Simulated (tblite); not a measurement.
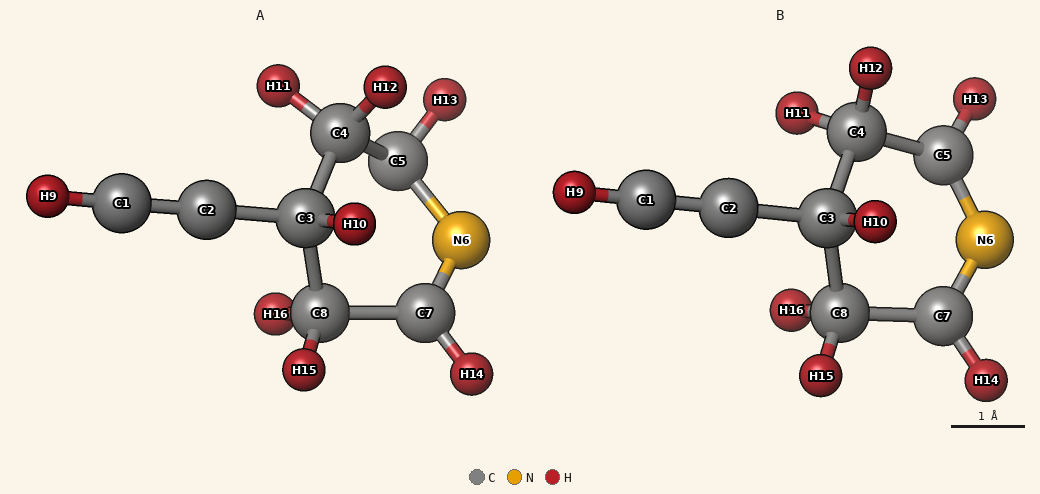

Two geometries of C7H8N (multiplicity 2), drawn at one scale. One is the start of a relaxation, the other its converged end. A ball-and-stick model, seen at a tilt.

The calculation used GFN2-xTB geometry optimisation, gas phase in tblite 0.8.0. 

Which one is relaxed?

Answer. Structure B is the relaxed one. The largest move after the best rigid fit is that of H12, 0.55 Å. By element the largest moves are H 0.55 Å, C 0.51 Å, N 0.06 Å. Near-neighbour distances that change, for instance: C5–N6 1.432 → 1.301 Å, C5–H13 1.116 → 1.080 Å, C1–C2 1.227 → 1.197 Å, C3–C4 1.509 → 1.537 Å. Bond angles that change, for instance: C4–C5–N6 110.3° → 124.0°, N6–C5–H13 106.8° → 117.4°, C4–C5–H13 110.2° → 118.6°. The energy falls by 23.0 kcal/mol in 73 geometry steps. Cost: 0.36 s on 1 thread of Arm Neoverse V2 (shared host).
